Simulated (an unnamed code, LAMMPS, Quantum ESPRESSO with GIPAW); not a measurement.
# NMR parameters of a model of borate glass, B14Mg4O25, part 3 of 3

LAMMPS, the unnamed code and Quantum ESPRESSO with GIPAW; PBE.

So far. Step 3 (Electric field gradients): The largest coupling is 16.8 MHz, on Mg15 (Mg[5]).

**5. Shieldings**

Level of this step: DFT, PBE, plane-wave PAW (pslibrary 1.0.0 recipes), scalar-relativistic, GIPAW shieldings (Quantum ESPRESSO with GIPAW).

Linear response to a magnetic field of long wavelength gives the induced current, and from it the shielding tensor of every atom at once.

File nmr.in:

```
&inputgipaw
  job = 'nmr'
  prefix = 'x'
  tmp_dir = './tmp/'
  restart_mode = 'from_scratch'
  verbosity = 'low'
  q_gipaw = 0.01
  spline_ps = .true.
  conv_threshold = 1.0d-12
  use_nmr_macroscopic_shape = .false.
  pawproj(1) = .true.
  pawproj(2) = .true.
  pawproj(3) = .true.
/
```

Started as:

```
> mpirun -np 4 gipaw.x -in nmr.in > nmr.out
```

What it wrote:

```text
[banner, memory and clock lines left out]
[a note of our patched build left out]

     Parallelizing q-star over 1 images

     IMPORTANT: XC functional enforced from input :
     Exchange-correlation= PBE
                           (   1   4   3   4   0   0   0)
     Any further DFT definition will be discarded
     Please, verify this is what you really want

     Check: negative core charge=   -0.000008

     negative rho (up, down):  4.835E-04 0.000E+00
[...]
alpha_pv=    146.8729 eV

     spline_ps is .false., expect some extrapolation errors

     q-space interpolation up to    72.00 Rydberg

     GIPAW job: nmr
     NMR macroscopic correction: no
[...]
Computing the magnetic susceptibility     isolve=0    ethr=  0.1000E-11
     Starting from scratch
     k-point #    1 of     1      pool #  1

     End of magnetic susceptibility calculation

     f-sum rule (1st term):
          -204.4107          0.0450          0.1315
             0.0447       -204.3442          0.0861
             0.1351          0.0866       -204.4030

     f-sum rule (2nd term):
            -4.5540          0.0095         -0.0134
             0.0105         -4.5581         -0.0021
            -0.0138         -0.0005         -4.5766

     f-sum rule (should be  -208.9151):
          -208.9647          0.0544          0.1181
             0.0552       -208.9023          0.0840
             0.1214          0.0860       -208.9796

[... susceptibilities left out ...]
     Contributions to the NMR chemical shifts: -------------------------------

     Macroscopic shape contribution in ppm:                    0.00
             0.0000          0.0000          0.0000
             0.0000          0.0000          0.0000
             0.0000          0.0000          0.0000

     Core contribution in ppm:

     Atom  1  B   pos: (  0.201760  0.135990  0.409937)  core sigma:         165.26
     Atom  2  B   pos: (  0.573122  0.515660  0.146150)  core sigma:         165.26
     Atom  3  B   pos: (  0.533364  0.193717  0.288580)  core sigma:         165.26
     Atom  4  B   pos: (  0.933984  0.965468  0.134044)  core sigma:         165.26
     Atom  5  B   pos: (  0.195894  0.721317  0.771743)  core sigma:         165.26
[...]
Atom 14  B   pos: (  0.595207  1.081071  1.002432)  core sigma:         165.26
     Atom 15  Mg  pos: (  0.596950  0.544925  0.698982)  core sigma:         412.82
     Atom 16  Mg  pos: (  0.945665  0.599335  0.258209)  core sigma:         412.82
     Atom 17  Mg  pos: (  0.287475  0.450445  0.480543)  core sigma:         412.82
     Atom 18  Mg  pos: (  0.869872  0.293686  0.464556)  core sigma:         412.82
     Atom 19  O   pos: (  0.212656  0.651283  0.936884)  core sigma:         271.07
     Atom 20  O   pos: (  0.098286  0.247398  0.497914)  core sigma:         271.07
     Atom 21  O   pos: (  0.301321  0.853211  0.716050)  core sigma:         271.07
     Atom 22  O   pos: (  1.052883  0.079526  1.063454)  core sigma:         271.07
     Atom 23  O   pos: (  0.432605  0.542396  0.028639)  core sigma:         271.07
[...]
Atom 43  O   pos: (  0.704286  0.639679  0.141393)  core sigma:         271.07

     Bare contribution in ppm:

     Atom  1  B   pos: (  0.201760  0.135990  0.409937)  bare sigma:         -54.06
[...]
Atom  2  B   pos: (  0.573122  0.515660  0.146150)  bare sigma:         -54.83
[...]
Atom  3  B   pos: (  0.533364  0.193717  0.288580)  bare sigma:         -44.69
[...]
Atom  4  B   pos: (  0.933984  0.965468  0.134044)  bare sigma:         -52.02
[...]
Atom  5  B   pos: (  0.195894  0.721317  0.771743)  bare sigma:         -55.88
[...]
Atom 14  B   pos: (  0.595207  1.081071  1.002432)  bare sigma:         -50.72
[...]
Atom 19  O   pos: (  0.212656  0.651283  0.936884)  Total sigma:         146.87
[...]
O      19    anisotropy:    -84.04    eta:    0.8695
[...]
Atom 20  O   pos: (  0.098286  0.247398  0.497914)  Total sigma:         161.61
[...]
O      20    anisotropy:   -155.51    eta:    0.6979
[...]
Atom 21  O   pos: (  0.301321  0.853211  0.716050)  Total sigma:         127.14
[...]
O      21    anisotropy:    126.05    eta:    0.5821
[...]
Atom 22  O   pos: (  1.052883  0.079526  1.063454)  Total sigma:         147.08
[...]
O      22    anisotropy:    -78.00    eta:    0.5696
[...]
Atom 23  O   pos: (  0.432605  0.542396  0.028639)  Total sigma:         161.64
[...]
O      23    anisotropy:    -94.99    eta:    0.7866
[...]
Atom 24  O   pos: (  0.947701  0.336540  0.226940)  Total sigma:         173.73
[...]
O      24    anisotropy:   -125.70    eta:    0.8212
[...]
Atom 25  O   pos: (  0.637630  0.911464  0.963655)  Total sigma:         174.66
[...]
O      25    anisotropy:    -86.60    eta:    0.7027
[...]
Atom 26  O   pos: (  0.357219  0.205822  0.355861)  Total sigma:         160.61
[...]
O      26    anisotropy:    -95.89    eta:    0.4427
[...]
Atom 27  O   pos: (  0.452544  0.661190  0.527442)  Total sigma:         155.46
[...]
O      27    anisotropy:   -131.90    eta:    0.9405
[...]
Atom 28  O   pos: (  0.855262  1.006092  0.560948)  Total sigma:         126.10
[...]
O      28    anisotropy:   -138.58    eta:    0.5380
[...]
Atom 29  O   pos: (  0.493552  0.098999  0.858452)  Total sigma:         145.12
[...]
O      29    anisotropy:    -68.80    eta:    0.9348
[...]
Atom 30  O   pos: (  0.661107  0.147375  0.436136)  Total sigma:         139.31
[...]
O      30    anisotropy:   -117.08    eta:    0.1871
[...]
Atom 31  O   pos: (  0.208366  0.566201  0.252368)  Total sigma:         159.07
[...]
O      31    anisotropy:   -151.05    eta:    0.7787
[...]
Atom 32  O   pos: (  0.949773  0.890061  0.970196)  Total sigma:         167.03
[...]
O      32    anisotropy:    101.22    eta:    0.7976
[...]
Atom 33  O   pos: (  0.538993  0.958557  0.551709)  Total sigma:         155.71
[...]
O      33    anisotropy:   -112.82    eta:    0.8349
[...]
Atom 34  O   pos: (  0.440917  0.350711  0.687471)  Total sigma:         166.83
[...]
O      34    anisotropy:   -118.47    eta:    0.7165
[...]
Atom 35  O   pos: (  0.092068  0.633427  0.647688)  Total sigma:         157.07
[...]
O      35    anisotropy:     78.66    eta:    0.9425
[...]
Atom 36  O   pos: (  0.846061  0.532825  0.555782)  Total sigma:         193.82
[...]
O      36    anisotropy:   -107.28    eta:    0.4354
[...]
Atom 37  O   pos: (  0.154954  1.041411  0.378230)  Total sigma:         136.94
[...]
O      37    anisotropy:    175.65    eta:    0.7355
[...]
Atom 38  O   pos: (  0.950157  0.879027  0.296696)  Total sigma:         148.05
[...]
O      38    anisotropy:   -105.14    eta:    0.3475
[...]
Atom 39  O   pos: (  0.256228  0.293091  0.922436)  Total sigma:         140.40
[...]
O      39    anisotropy:     85.32    eta:    0.9411
[...]
Atom 40  O   pos: (  0.565898  0.063339  0.160431)  Total sigma:         161.91
[...]
O      40    anisotropy:    -86.82    eta:    0.4257
[...]
Atom 41  O   pos: (  0.588584  0.375964  0.249634)  Total sigma:         135.97
[...]
O      41    anisotropy:   -114.82    eta:    0.8704
[...]
Atom 42  O   pos: (  0.785067  0.689314  0.802737)  Total sigma:         147.63
[...]
O      42    anisotropy:   -133.12    eta:    0.2962
[...]
Atom 43  O   pos: (  0.704286  0.639679  0.141393)  Total sigma:         148.14
[...]
O      43    anisotropy:    -99.35    eta:    0.7103
[...]
```

This build of gipaw.x prints that it isn't audited and that its numbers are no references by themselves.

The f-sum rule, a check on cutoff and mesh, is missed by at most 0.065 electrons on its diagonal, or 0.002 an atom. Its off-diagonal terms don't vanish on a single k-point.

**6. Sites, surroundings and shifts**

A spectrum shows classes of sites and no single atoms, so each atom is labelled by its neighbours.

To turn shieldings into shifts, lines fitted to measured solids are used. 11B: δ = (94.1 − σ) / 0.982, zero at BF3·OEt2, fitted to 4 measured sites in BN, Ca(BH4)2, CaB2Si2O8 and Na2Al2B2O7, with a scatter of 0.19 ppm (standard error over the points kept); 17O: δ = (263.5 − σ) / 1.182, zero at liquid water, fitted to 7 measured sites in Al2O3, Li2SO4·H2O, MgO, Na2Si2O5 and SiO2, with a scatter of 5.0 ppm (standard error over the points kept). Those crystals were relaxed in atoms and cell by the unnamed code on the PAW set used for this model (soft_1). The σ that goes into the lines is σ_iso plus the shape term of a spherical sample, 7.8 ppm here. No line is used for 25Mg: fewer than four measured compounds were at hand. NaBH4 (an ordered model of a disordered phase, 8 ppm off the line) was left out of the boron fit. Of the shifts, some of 17O (fitted from -8 to 109 ppm) lie beyond the fitted range, where the error can exceed the scatter.

The shieldings hold no macroscopic shape term. Neighbours count within bond cut-offs, each next neighbour once, also across a shared edge; Qn counts bridges to any network cation, and angles are those at anions between two network cations; modifiers count anions within a fixed reach (Li 2.6, Na and Ca 3.0, Sr 3.2, Ba 3.4, K 3.45 Å to O), and bonds to H stay out of an anion's mean; (×n) marks like atoms. Qn is a tetrahedron with n bridging anions; a number in brackets is a coordination number. C_Q is for 11B, 17O and 25Mg.

| atom | surroundings | further | mean bond (Å) | bridge angle (°) | σ_iso (ppm) | span (ppm) | δ_iso (ppm) | C_Q (MHz) | η_Q |
| --- | --- | --- | --- | --- | --- | --- | --- | --- | --- |
| B1 | B[3] | next 2 B | 1.380 | 141 | 72.3 | 33.6 | 14.3 | 2.28 | 0.50 |
| B2 | B[3] | next 3 B | 1.386 | 130 | 71.5 | 24.9 | 15.1 | 2.41 | 0.35 |
| B3 | B[4] | next 4 B | 1.481 | 142 | 89.8 | 10.6 | -3.6 | -0.47 | 0.70 |
| B4 | B[3] | next 3 B | 1.373 | 136 | 75.9 | 27.7 | 10.6 | 2.25 | 0.42 |
| B5 | B[3] | next 3 B | 1.391 | 132 | 70.9 | 24.2 | 15.7 | 2.86 | 0.23 |
| B6 | B[3] | next 2 B | 1.367 | 156 | 77.6 | 35.6 | 8.8 | 2.17 | 0.57 |
| B7 | B[3] | next 2 B | 1.388 | 131 | 72.7 | 52.3 | 13.8 | 2.08 | 0.70 |
| B8 | B[3] | next 3 B | 1.385 | 125 | 69.8 | 26.6 | 16.8 | 2.69 | 0.21 |
| B9 | B[3] | next 2 B | 1.374 | 142 | 73.9 | 36.5 | 12.7 | 2.32 | 0.36 |
| B10 | B[3] | next 3 B | 1.377 | 137 | 75.6 | 22.7 | 10.9 | 2.36 | 0.26 |
| B11 | B[4] | next 4 B | 1.485 | 130 | 88.6 | 16.5 | -2.3 | -0.65 | 0.84 |
| B12 | B[3] | next 2 B | 1.373 | 147 | 74.2 | 29.1 | 12.3 | 2.49 | 0.39 |
| B13 | B[3] | next 2 B | 1.381 | 135 | 71.7 | 16.2 | 14.9 | 2.28 | 0.36 |
| B14 | B[3] | next 3 B | 1.373 | 144 | 78.1 | 11.5 | 8.3 | 2.21 | 0.21 |
| Mg15 | Mg[5] | - | 2.096 | - | 539.7 | 65.9 | - | -16.84 | 0.79 |
| Mg16 | Mg[6] | - | 2.176 | - | 567.4 | 30.7 | - | 13.38 | 0.40 |
| Mg17 | Mg[6] | - | 2.172 | - | 568.7 | 35.8 | - | 12.73 | 0.12 |
| Mg18 | Mg[4] | - | 1.966 | - | 534.1 | 32.9 | - | -10.60 | 0.42 |
| O19 | bridging B-O-B | near 1 Mg | 1.408 | 141 | 146.9 | - | 92.1 | -6.75 | 0.43 |
| O20 | non-bridging B-O | near 2 Mg | 1.352 | - | 161.6 | - | 79.6 | 2.98 | 0.98 |
| O21 | bridging B-O-B | - | 1.385 | 121 | 127.1 | - | 108.8 | -6.09 | 0.52 |
| O22 | bridging B-O-B | - | 1.359 | 165 | 147.1 | - | 91.9 | -7.17 | 0.31 |
| O23 | bridging B-O-B | near 1 Mg | 1.412 | 121 | 161.6 | - | 79.6 | -5.91 | 0.89 |
| O24 | non-bridging B-O | near 2 Mg | 1.351 | - | 173.7 | - | 69.4 | 4.68 | 0.93 |
| O25 | bridging B-O-B | - | 1.399 | 139 | 174.7 | - | 68.6 | -7.53 | 0.45 |
| O26 | bridging B-O-B | near 1 Mg | 1.415 | 153 | 160.6 | - | 80.5 | -6.97 | 0.17 |
| O27 | non-bridging B-O | near 2 Mg | 1.348 | - | 155.5 | - | 84.8 | 4.78 | 0.53 |
| O28 | bridging B-O-B | - | 1.396 | 127 | 126.1 | - | 109.7 | -6.50 | 0.49 |
| O29 | bridging B-O-B | - | 1.376 | 147 | 145.1 | - | 93.6 | -6.83 | 0.27 |
| O30 | bridging B-O-B | near 1 Mg | 1.462 | 122 | 139.3 | - | 98.5 | -5.13 | 0.98 |
| O31 | non-bridging B-O | near 2 Mg | 1.338 | - | 159.1 | - | 81.8 | -3.59 | 0.46 |
| O32 | bridging B-O-B | - | 1.406 | 126 | 167.0 | - | 75.0 | -6.15 | 1.00 |
| O33 | bridging B-O-B | - | 1.354 | 162 | 155.7 | - | 84.6 | -7.44 | 0.48 |
| O34 | non-bridging B-O | near 2 Mg | 1.359 | - | 166.8 | - | 75.2 | 4.82 | 0.60 |
| O35 | bridging B-O-B | near 1 Mg | 1.401 | 136 | 157.1 | - | 83.5 | -6.32 | 0.54 |
| O36 | non-bridging B-O | near 3 Mg | 1.378 | - | 193.8 | - | 52.4 | 4.23 | 0.78 |
| O37 | bridging B-O-B | - | 1.387 | 130 | 136.9 | - | 100.5 | -6.29 | 0.83 |
| O38 | bridging B-O-B | near 1 Mg | 1.421 | 118 | 148.1 | - | 91.1 | 5.60 | 0.93 |
| O39 | bridging B-O-B | - | 1.375 | 147 | 140.4 | - | 97.6 | -6.73 | 0.44 |
| O40 | bridging B-O-B | - | 1.397 | 146 | 161.9 | - | 79.4 | -7.26 | 0.34 |
| O41 | bridging B-O-B | - | 1.420 | 148 | 136.0 | - | 101.3 | -6.88 | 0.52 |
| O42 | bridging B-O-B | near 1 Mg | 1.450 | 135 | 147.6 | - | 91.4 | -5.62 | 0.32 |
| O43 | bridging B-O-B | near 1 Mg | 1.470 | 120 | 148.1 | - | 91.0 | -4.99 | 0.58 |

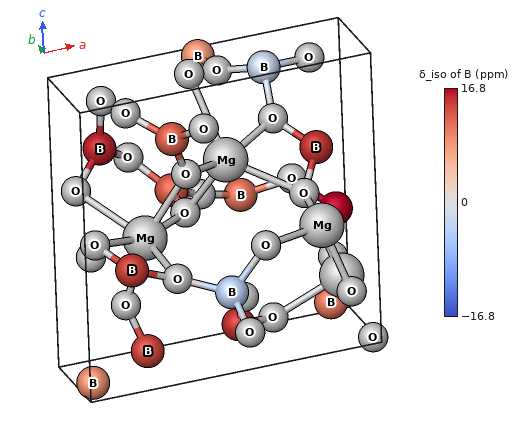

The B atoms coloured by δ_iso. Bonds to atoms that aren't drawn are left out.

Gathered by surroundings (P_Q = |C_Q| (1 + η²/3)^½):

| nucleus | surroundings | atoms | scale | mean (ppm) | range (ppm) | mean P_Q (MHz) |
| --- | --- | --- | --- | --- | --- | --- |
| 11B | B[3] | 12 | δ_iso | 12.8 | 8.3 to 16.8 | 2.43 |
| 11B | B[4] | 2 | δ_iso | -3.0 | -3.6 to -2.3 | 0.61 |
| 17O | bridging B-O-B | 19 | δ_iso | 90.4 | 68.6 to 109.7 | 6.78 |
| 17O | non-bridging B-O | 6 | δ_iso | 73.9 | 52.4 to 84.8 | 4.53 |
| 25Mg | Mg[4] | 1 | σ_iso | 534.1 | - | 10.91 |
| 25Mg | Mg[5] | 1 | σ_iso | 539.7 | - | 18.50 |
| 25Mg | Mg[6] | 2 | σ_iso | 568.1 | 567.4 to 568.7 | 13.25 |

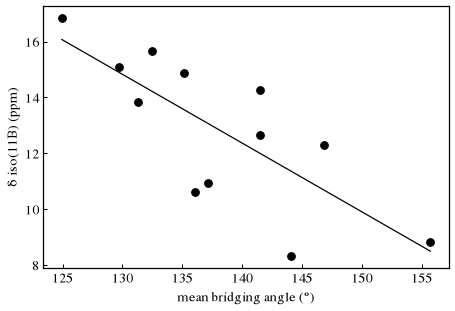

δ_iso of the B[3] sites against their mean bridging angle, with a straight-line fit.

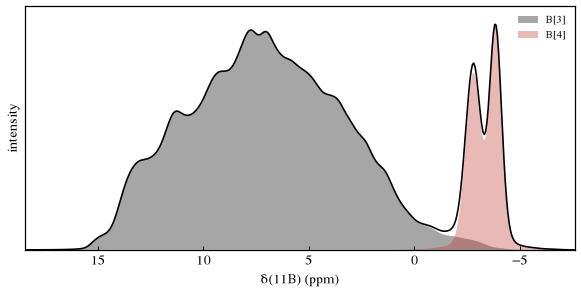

Simulated spectrum: 11B fast MAS, 11.7 T (159.9 MHz), central transition to second order, lines broadened by 0.6 ppm; rigid lattice, with dipolar and J couplings and satellite transitions left out. Well-separated maxima, weaker and overlapping ones left out (ppm: height): 7.8: 0.97, -2.8: 0.83, -3.8: 1.00.

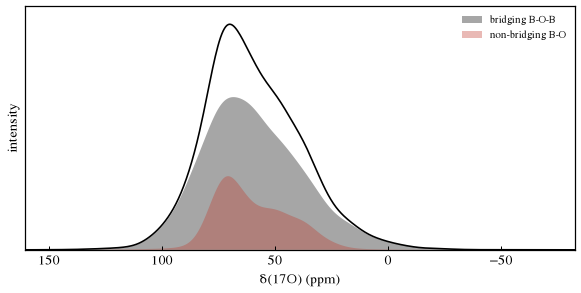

Simulated spectrum: 17O fast MAS, 16.4 T (94.7 MHz), central transition to second order, lines broadened by 12 ppm; rigid lattice, with dipolar and J couplings and satellite transitions left out. Well-separated maxima, weaker and overlapping ones left out (ppm: height): 69.9: 1.00.

**7. Outcome**

```
non-bridging anions per network cation : 0.43
share of four-coordinate boron         : 2 of 14
11B, B with 3 neighbours               : 12 atoms, mean δ_iso 12.8 ppm, mean P_Q 2.43 MHz
11B, B with 4 neighbours               : 2 atoms, mean δ_iso -3.0 ppm, mean P_Q 0.61 MHz
17O, bridging B-O-B                    : 19 atoms, mean δ_iso 90.4 ppm, mean P_Q 6.78 MHz
17O, non-bridging B-O                  : 6 atoms, mean δ_iso 73.9 ppm, mean P_Q 4.53 MHz
25Mg, Mg with 4 neighbours             : 1 atom, mean σ_iso 534.1 ppm, mean P_Q 10.91 MHz
25Mg, Mg with 5 neighbours             : 1 atom, mean σ_iso 539.7 ppm, mean P_Q 18.50 MHz
25Mg, Mg with 6 neighbours             : 2 atoms, mean σ_iso 568.1 ppm, mean P_Q 13.25 MHz
```

The 43 atoms fall into 7 classes of surroundings; 11B covers δ_iso -3.6 to 16.8 ppm over B[3] and B[4]. Higher coordination shields B: the mean shift drops by 16 ppm for each further neighbour. Planar BO3 has the far larger coupling (P_Q 2.4 against 0.6 MHz), which broadens its line and pulls it towards the narrow BO4 line, the more so the weaker the magnet. Non-bridging oxygens have smaller couplings than bridging ones (mean P_Q 4.5 against 6.8 MHz), as their bonds to the modifiers are more ionic. Over the 12 sites of class B[3], δ_iso falls with the mean bridging angle, by 0.25 ppm for each degree (correlation -0.76). The cell shrank by 7.6 % in volume. The shares of structural units belong to this one small cell, cooled at 20 K/ps, and are not those of a real glass; strain and the lack of motion tend to raise C_Q of tetrahedral and modifier sites. In tests on four oxide crystals this set-up gave field gradients 4 to 9 % above those of a second PAW code at oxygen, and 6 % below at Al in corundum. The response used a single k-point, (¼, ¼, ¼). In tests on three oxide cells of about 25 atoms that left errors of 1 to 3.5 ppm on Si and Al, under 1 ppm on B, Li and H and 5 to 12 ppm on O (r.m.s., against a shifted 2×2×2 mesh); other nuclei were not tested. Spans missed by up to 10 ppm on Si and Al and by tens of ppm on O, so none are given for anions.

[Banner, clock, file and message-heading lines were taken out of the pw.x and gipaw.x logs.]

[Logs are printed without paths, hosts, clocks, repeated set-up lines and the standing remarks that a program may print on its own settings, such as how far it seeks lower states.]

[Hosts, paths, dates, database ids (printed as entryN), source tags and the programs' standing remarks are cut or masked in the printed files.]

[Where a shifted k mesh is named, it is that of the shielding runs; field gradients and relaxations by the unnamed code can have run on the unshifted mesh.]

[This study's Quantum ESPRESSO runs used a patched development version (8.0dev).]
